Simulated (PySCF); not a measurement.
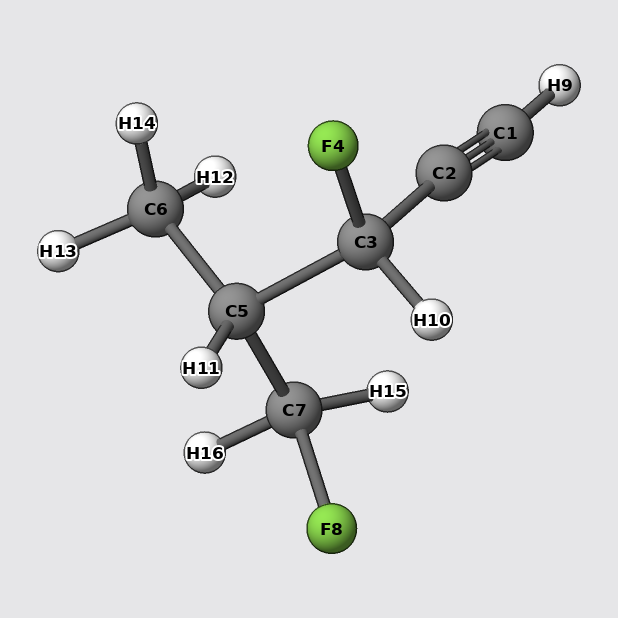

The questions are on isotropic NMR shieldings of the H atoms. Geometry: a frame of a GFN2-xTB molecular-dynamics simulation, not a minimum. Level of theory: GIAO PBE0/pcSseg-1 NMR shielding, non-relativistic, gas phase (PySCF 2.14.0).

List the isotropic NMR shieldings of the H atoms.

| atom | σ (ppm) |
| --- | --- |
| H9 | 29.56 |
| H10 | 25.72 |
| H11 | 29.42 |
| H12 | 30.07 |
| H13 | 31.31 |
| H14 | 30.51 |
| H15 | 26.04 |
| H16 | 26.04 |

Time and hardware: the PBE0/pcSseg-1 NMR shielding run behind this (16 atoms in its input) took 52 s on one thread (processor not recorded).
